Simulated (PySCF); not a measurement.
**Energy and gradient calculation of C2H3AuO2**

C2H3AuO2 (Au(CO)(OMe)), SMILES C[O][Au]<-[C-]#[O+], computed with HF/def2-SVP, RHF, core potentials def2-svp (PySCF 2.14.0).

The geometry comes from this level: GFN2-xTB. Figures and captions count atoms from 1; the log counts them from 0 in places.

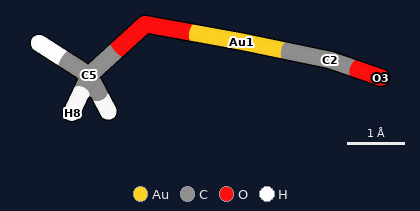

Figure 1. The structure (stick view, seen at a tilt; atoms are numbered from 1 in the order of the input). Sticks mark near contacts.

### Results in brief

- outcome: converged
- total energy: −361.789041 hartree
- basis functions: 103
- largest force: 7.687 eV/Å
- HOMO: −10.29 eV
- LUMO: 1.38 eV
- dipole moment: 2.89 D
- hardware: 1 thread of Intel Xeon @ 2.70GHz, 189 GiB of memory available, shared host
- wall time: 11 s
- peak memory: 0.23 GiB

### The input (calc.py)
```python
# Au(CO)(OMe)
import pyscf.grad
from pyscf import gto

mol = gto.M(
    atom=[
    ('Au', (-0.082640, -0.766200, 1.073730)),
    ('C', (0.004810, -0.901020, 2.860450)),
    ('O', (0.184530, -0.874360, 3.983360)),
    ('O', (-0.081700, -0.587920, -0.810440)),
    ('C', (-0.018800, 0.546820, -1.601960)),
    ('H', (-0.921340, 1.166240, -1.493160)),
    ('H', (0.063770, 0.242290, -2.652050)),
    ('H', (0.851370, 1.174140, -1.359920)),
],
    charge=0,
    ecp={'Au': 'def2-svp'},
    verbose=4,
    basis='def2-svp',
    max_memory=1860,
    spin=0,
)

myscf = mol.RHF()
myscf.conv_tol = 1e-10
myscf.kernel()
if not myscf.converged:
    myscf = myscf.newton().run(myscf.mo_coeff, myscf.mo_occ)

energy = myscf.e_tot
print('E = %.10f Eh' % energy)
grad = myscf.Gradients().kernel()
myscf.analyze()
```

Launch command:
```bash
OMP_NUM_THREADS=1 python calc.py
```

### What the program printed
```
PySCF version 2.14.0

[INPUT] num. atoms = 8
[INPUT] num. electrons = 50
[INPUT] charge = 0
[INPUT] spin (= nelec alpha-beta = 2S) = 0
[INPUT] symmetry False subgroup None
[INPUT] Mole.unit = angstrom
[INPUT] Symbol           X                Y                Z      unit          X                Y                Z       unit  Magmom
[INPUT]  1 Au    -0.082640000000  -0.766200000000   1.073730000000 AA   -0.156166966934  -1.447908156642   2.029055631729 Bohr   0.0
[INPUT]  2 C      0.004810000000  -0.901020000000   2.860450000000 AA    0.009089582659  -1.702681032756   5.405467093012 Bohr   0.0
[INPUT]  3 O      0.184530000000  -0.874360000000   3.983360000000 AA    0.348711161766  -1.652300934275   7.527459455547 Bohr   0.0
[INPUT]  4 O     -0.081700000000  -0.587920000000  -0.810440000000 AA   -0.154390624377  -1.111007783154  -1.531509640393 Bohr   0.0
[INPUT]  5 C     -0.018800000000   0.546820000000  -1.601960000000 AA   -0.035526851142   1.033340039435  -3.027265662508 Bohr   0.0
[INPUT]  6 H     -0.921340000000   1.166240000000  -1.493160000000 AA   -1.741080267607   2.203874195513  -2.821663460156 Bohr   0.0
[INPUT]  7 H      0.063770000000   0.242290000000  -2.652050000000 AA    0.120507834964   0.457861742721  -5.011648168653 Bohr   0.0
[INPUT]  8 H      0.851370000000   1.174140000000  -1.359920000000 AA    1.608856130671   2.218803031897  -2.569876351319 Bohr   0.0

nuclear repulsion = 215.371649484318
number of shells = 45
number of NR pGTOs = 174
number of NR cGTOs = 103
basis = def2-svp
ecp = {'Au': 'def2-svp'}

******** <class 'pyscf.scf.hf.RHF'> ********
method = RHF
initial guess = minao
damping factor = 0
level_shift factor = 0
DIIS = <class 'pyscf.scf.diis.CDIIS'>
diis_start_cycle = 1
diis_space = 8
diis_damp = 0
SCF conv_tol = 1e-10
SCF conv_tol_grad = None
SCF max_cycles = 50
direct_scf = True
direct_scf_tol = 1e-13
Set gradient conv threshold to 1e-05
Initial guess from minao.
init E= -350.268667925145
  HOMO = -0.626206429467085  LUMO = -0.373653118590667  gap/eV = 6.87233
cycle= 1 E= -361.161698338507  delta_E= -10.9  |g|= 1.65  |ddm|= 10.5
  HOMO = -0.128088653412998  LUMO = 0.0859640132921125  gap/eV = 5.82467
cycle= 2 E= -360.797141020667  delta_E= 0.365  |g|= 2.24  |ddm|= 3.64
  HOMO = -0.37037438592977  LUMO = 0.0528973780651651  gap/eV = 11.51781
cycle= 3 E= -361.780329764908  delta_E= -0.983  |g|= 0.171  |ddm|= 1.98
  HOMO = -0.379176770687751  LUMO = 0.0472113336928575  gap/eV = 11.60261
cycle= 4 E= -361.787577199788  delta_E= -0.00725  |g|= 0.0752  |ddm|= 0.207
  HOMO = -0.376956922474239  LUMO = 0.0504321993105599  gap/eV = 11.62985
cycle= 5 E= -361.78880938323  delta_E= -0.00123  |g|= 0.0224  |ddm|= 0.0703
  HOMO = -0.378609323145886  LUMO = 0.0516258370249981  gap/eV = 11.70730
cycle= 6 E= -361.788994253792  delta_E= -0.000185  |g|= 0.0102  |ddm|= 0.0311
  HOMO = -0.378286037664367  LUMO = 0.0508485441980937  gap/eV = 11.67735
cycle= 7 E= -361.789035746752  delta_E= -4.15e-05  |g|= 0.00261  |ddm|= 0.0164
  HOMO = -0.378089925387435  LUMO = 0.0507073400309016  gap/eV = 11.66817
cycle= 8 E= -361.789040276508  delta_E= -4.53e-06  |g|= 0.000692  |ddm|= 0.00661
  HOMO = -0.378192211465195  LUMO = 0.0507389671610616  gap/eV = 11.67181
cycle= 9 E= -361.789040533429  delta_E= -2.57e-07  |g|= 0.000299  |ddm|= 0.00155
  HOMO = -0.378153367870604  LUMO = 0.0507298090442374  gap/eV = 11.67051
cycle= 10 E= -361.789040571034  delta_E= -3.76e-08  |g|= 8.27e-05  |ddm|= 0.00063
  HOMO = -0.378173795093076  LUMO = 0.0507195177094296  gap/eV = 11.67078
cycle= 11 E= -361.789040574969  delta_E= -3.93e-09  |g|= 3.63e-05  |ddm|= 0.000203
  HOMO = -0.378169479411889  LUMO = 0.0507206771396639  gap/eV = 11.67070
cycle= 12 E= -361.789040575574  delta_E= -6.05e-10  |g|= 1.63e-05  |ddm|= 8.47e-05
  HOMO = -0.378172173771654  LUMO = 0.0507209027827103  gap/eV = 11.67078
cycle= 13 E= -361.789040575711  delta_E= -1.37e-10  |g|= 4.25e-06  |ddm|= 3.81e-05
  HOMO = -0.378172292484256  LUMO = 0.0507209359391938  gap/eV = 11.67078
cycle= 14 E= -361.789040575726  delta_E= -1.48e-11  |g|= 2.01e-06  |ddm|= 1.14e-05
  HOMO = -0.378172544887825  LUMO = 0.0507210702228859  gap/eV = 11.67079
```

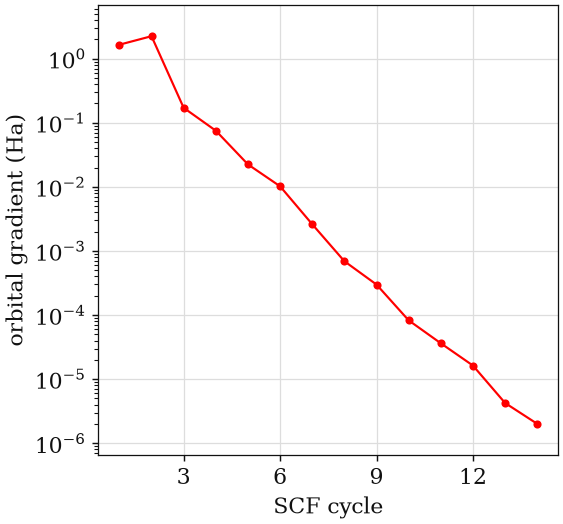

Figure 2. Convergence of the self-consistent field: orbital gradient against the SCF cycle. The residual falls almost steadily, with no more than small rises.

```
Extra cycle  E= -361.789040575729  delta_E= -3.18e-12  |g|= 1.23e-06  |ddm|= 3.39e-06
converged SCF energy = -361.789040575729
E = -361.7890405757 Eh

******** <class 'pyscf.grad.rhf.Gradients'> for <class 'pyscf.scf.hf.RHF'> ********
unit = Eh/Bohr
--------------- RHF gradients ---------------
         x                y                z
0 Au     0.0048159034    -0.0028931684     0.0377544298
1 C    -0.0212227917     0.0011036437    -0.1479731103
2 O     0.0158794941     0.0044130441     0.0744363348
3 O    -0.0001368248    -0.0053808402     0.0365761462
4 C     0.0011837344     0.0076518138    -0.0048293999
5 H    -0.0023150969    -0.0009122002     0.0026128627
6 H     0.0002771371    -0.0033279221    -0.0009890919
7 H     0.0015184445    -0.0006543706     0.0024118286
----------------------------------------------
**** SCF Summaries ****
Total Energy =                        -361.789040575728905
Nuclear Repulsion Energy =             215.371649484318112
One-electron Energy =                 -976.338947844691234
Two-electron Energy =                  399.178257784644188
Two-electron Coulomb Energy =          438.925456397076744
DFT Exchange-Correlation Energy =      -39.747198612432555
HOMO-LUMO gap [eV] =                    11.670789722290866
**** MO energy ****
MO #1   energy= -20.7029501435718  occ= 2
MO #2   energy= -20.4853344610547  occ= 2
MO #3   energy= -11.4434847526339  occ= 2
MO #4   energy= -11.2505626532843  occ= 2
MO #5   energy= -4.79990781315834  occ= 2
MO #6   energy= -2.84728558470941  occ= 2
MO #7   energy= -2.82037560144125  occ= 2
MO #8   energy= -2.81980263110112  occ= 2
MO #9   energy= -1.54204616669034  occ= 2
MO #10  energy= -1.26321751388777  occ= 2
MO #11  energy= -0.889260498301795 occ= 2
MO #12  energy= -0.846776183918333 occ= 2
MO #13  energy= -0.767103100089109 occ= 2
MO #14  energy= -0.697627678153422 occ= 2
MO #15  energy= -0.69687901998246  occ= 2
MO #16  energy= -0.60293008690675  occ= 2
MO #17  energy= -0.600550461647136 occ= 2
MO #18  energy= -0.587225101159876 occ= 2
MO #19  energy= -0.537618942459786 occ= 2
MO #20  energy= -0.53039917436314  occ= 2
MO #21  energy= -0.529637097358717 occ= 2
MO #22  energy= -0.522849229419789 occ= 2
MO #23  energy= -0.447093067065506 occ= 2
MO #24  energy= -0.38212936286301  occ= 2
MO #25  energy= -0.378172544887825 occ= 2
MO #26  energy= 0.0507210702228859 occ= 0
MO #27  energy= 0.0551938878812189 occ= 0
MO #28  energy= 0.132729580421613  occ= 0
MO #29  energy= 0.153299504712194  occ= 0
MO #30  energy= 0.162667041749159  occ= 0
MO #31  energy= 0.172927589546233  occ= 0
MO #32  energy= 0.238931916654856  occ= 0
MO #33  energy= 0.291980416824572  occ= 0
MO #34  energy= 0.295527308462195  occ= 0
MO #35  energy= 0.351584180398834  occ= 0
MO #36  energy= 0.396255870415157  occ= 0
MO #37  energy= 0.505824103942778  occ= 0
MO #38  energy= 0.571604057882713  occ= 0
MO #39  energy= 0.588895412219378  occ= 0
MO #40  energy= 0.606489500194314  occ= 0
MO #41  energy= 0.652292512400792  occ= 0
MO #42  energy= 0.658966342169646  occ= 0
MO #43  energy= 0.695350561960054  occ= 0
MO #44  energy= 0.707770239897691  occ= 0
MO #45  energy= 0.736869392798809  occ= 0
MO #46  energy= 0.77044860367975   occ= 0
MO #47  energy= 0.889347621770137  occ= 0
MO #48  energy= 0.90169133055876   occ= 0
MO #49  energy= 0.917500622883911  occ= 0
MO #50  energy= 0.918965890765819  occ= 0
MO #51  energy= 0.924740055516835  occ= 0
MO #52  energy= 0.96394136643729   occ= 0
MO #53  energy= 0.982295085529172  occ= 0
MO #54  energy= 1.01927424958778   occ= 0
MO #55  energy= 1.07968445273388   occ= 0
MO #56  energy= 1.10968239005572   occ= 0
MO #57  energy= 1.28983750031672   occ= 0
MO #58  energy= 1.29806167949223   occ= 0
MO #59  energy= 1.33449676917998   occ= 0
MO #60  energy= 1.35968713732188   occ= 0
MO #61  energy= 1.48744684651617   occ= 0
MO #62  energy= 1.53052367906691   occ= 0
MO #63  energy= 1.58084216238237   occ= 0
MO #64  energy= 1.62605928657617   occ= 0
MO #65  energy= 1.69360458669442   occ= 0
MO #66  energy= 1.699522915752     occ= 0
MO #67  energy= 1.70971034005285   occ= 0
MO #68  energy= 1.73190117298792   occ= 0
MO #69  energy= 1.78991614274153   occ= 0
MO #70  energy= 1.79006955849992   occ= 0
MO #71  energy= 1.82605972484227   occ= 0
MO #72  energy= 1.85499481690835   occ= 0
MO #73  energy= 1.90012269681456   occ= 0
MO #74  energy= 1.90247177962531   occ= 0
MO #75  energy= 1.94470117587439   occ= 0
MO #76  energy= 2.00588996611955   occ= 0
MO #77  energy= 2.03650992575676   occ= 0
MO #78  energy= 2.0937276449483    occ= 0
MO #79  energy= 2.18418656593394   occ= 0
MO #80  energy= 2.19653319391487   occ= 0
MO #81  energy= 2.2290323246482    occ= 0
MO #82  energy= 2.23579004912375   occ= 0
MO #83  energy= 2.30055273884279   occ= 0
MO #84  energy= 2.56869387676626   occ= 0
MO #85  energy= 2.58427727156551   occ= 0
MO #86  energy= 2.66415818103769   occ= 0
MO #87  energy= 2.74005179611616   occ= 0
MO #88  energy= 2.92790595234344   occ= 0
MO #89  energy= 2.92794591522609   occ= 0
MO #90  energy= 3.04235047627374   occ= 0
MO #91  energy= 3.04966490525293   occ= 0
MO #92  energy= 3.08390505962868   occ= 0
MO #93  energy= 3.14325817612762   occ= 0
MO #94  energy= 3.24041462159439   occ= 0
MO #95  energy= 3.41523634616676   occ= 0
MO #96  energy= 3.48412454867247   occ= 0
MO #97  energy= 3.54498752230935   occ= 0
MO #98  energy= 3.55529496384941   occ= 0
MO #99  energy= 3.80512535586993   occ= 0
MO #100 energy= 3.8361800988856    occ= 0
MO #101 energy= 4.13081800816752   occ= 0
MO #102 energy= 43.3859613528804   occ= 0
MO #103 energy= 202.811700463642   occ= 0
 ** Mulliken pop on meta-lowdin orthogonal AOs  **
 ** Mulliken pop  **
pop of  0 Au 5s           1.80777
pop of  0 Au 6s           1.11980
pop of  0 Au 7s           0.01408
pop of  0 Au 8s           0.05437
pop of  0 Au 9s           0.02208
pop of  0 Au 10s          0.11257
pop of  0 Au 5px          1.50523
pop of  0 Au 5py          1.50898
pop of  0 Au 5pz          1.62193
pop of  0 Au 6px          0.32946
pop of  0 Au 6py          0.32581
pop of  0 Au 6pz          0.30848
pop of  0 Au 7px          0.18489
pop of  0 Au 7py          0.17399
pop of  0 Au 7pz          0.14102
pop of  0 Au 5dxy         1.19965
pop of  0 Au 5dyz         1.37410
pop of  0 Au 5dz^2        1.45016
pop of  0 Au 5dxz         1.49651
pop of  0 Au 5dx2-y2      1.41450
pop of  0 Au 6dxy         0.03723
pop of  0 Au 6dyz         0.18624
pop of  0 Au 6dz^2        0.51857
pop of  0 Au 6dxz         0.49723
pop of  0 Au 6dx2-y2      0.24361
pop of  0 Au 5f-3         0.00007
pop of  0 Au 5f-2         0.00099
pop of  0 Au 5f-1         0.00321
pop of  0 Au 5f+0         0.00096
pop of  0 Au 5f+1         0.00008
pop of  0 Au 5f+2         0.00000
pop of  0 Au 5f+3         0.00000
pop of  1 C 1s            1.99995
pop of  1 C 2s            1.34950
pop of  1 C 3s            0.02409
pop of  1 C 2px           0.75887
pop of  1 C 2py           0.73336
pop of  1 C 2pz           1.10097
pop of  1 C 3px           0.09600
pop of  1 C 3py           0.04758
pop of  1 C 3pz           0.03828
pop of  1 C 3dxy          0.00240
pop of  1 C 3dyz          0.01843
pop of  1 C 3dz^2         0.00932
pop of  1 C 3dxz          0.02350
pop of  1 C 3dx2-y2       0.00438
pop of  2 O 1s            1.99996
pop of  2 O 2s            1.61836
pop of  2 O 3s            0.01305
pop of  2 O 2px           1.50901
pop of  2 O 2py           1.49973
pop of  2 O 2pz           1.57475
pop of  2 O 3px           0.01439
pop of  2 O 3py           0.00785
pop of  2 O 3pz           0.00645
pop of  2 O 3dxy          0.00012
pop of  2 O 3dyz          0.00435
pop of  2 O 3dz^2         0.00980
pop of  2 O 3dxz          0.00488
pop of  2 O 3dx2-y2       0.00013
pop of  3 O 1s            1.99997
pop of  3 O 2s            1.70957
pop of  3 O 3s            0.04318
pop of  3 O 2px           1.92159
pop of  3 O 2py           1.62184
pop of  3 O 2pz           1.59123
pop of  3 O 3px           0.05693
pop of  3 O 3py           0.03118
pop of  3 O 3pz           0.03824
pop of  3 O 3dxy          0.00078
pop of  3 O 3dyz          0.00378
pop of  3 O 3dz^2         0.00398
pop of  3 O 3dxz          0.00473
pop of  3 O 3dx2-y2       0.00187
pop of  4 C 1s            1.99995
pop of  4 C 2s            0.97466
pop of  4 C 3s            0.01311
pop of  4 C 2px           1.07371
pop of  4 C 2py           0.88195
pop of  4 C 2pz           0.99347
pop of  4 C 3px           0.00633
pop of  4 C 3py           0.01469
pop of  4 C 3pz           0.02547
pop of  4 C 3dxy          0.00414
pop of  4 C 3dyz          0.00348
pop of  4 C 3dz^2         0.00348
pop of  4 C 3dxz          0.00096
pop of  4 C 3dx2-y2       0.00192
pop of  5 H 1s            0.94154
pop of  5 H 2s            0.01264
pop of  5 H 2px           0.00152
pop of  5 H 2py           0.00061
pop of  5 H 2pz           0.00047
pop of  6 H 1s            0.92318
pop of  6 H 2s            0.00896
pop of  6 H 2px           0.00011
pop of  6 H 2py           0.00050
pop of  6 H 2pz           0.00203
pop of  7 H 1s            0.94345
pop of  7 H 2s            0.01326
pop of  7 H 2px           0.00141
pop of  7 H 2py           0.00067
pop of  7 H 2pz           0.00045
 ** Mulliken atomic charges  **
charge of    0Au =      1.34644
charge of    1C =     -0.20663
charge of    2O =     -0.26283
charge of    3O =     -1.02886
charge of    4C =      0.00266
charge of    5H =      0.04322
charge of    6H =      0.06522
charge of    7H =      0.04077
Dipole moment(X, Y, Z, Debye): -0.02511,  0.43957,  2.86051
```

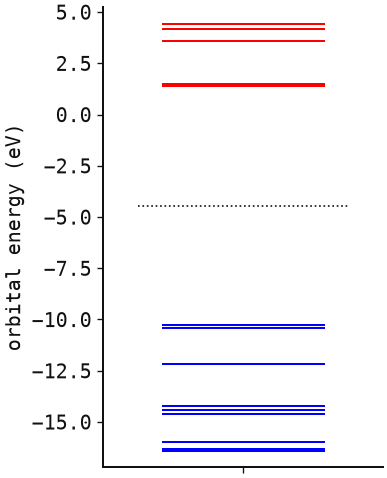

Figure 3. Orbital energies near the frontier; the dotted line parts filled from empty levels, and levels within 0.02 eV of each other stand side by side. Highest filled −10.29 eV, lowest empty 1.38 eV, 11.67 eV apart.
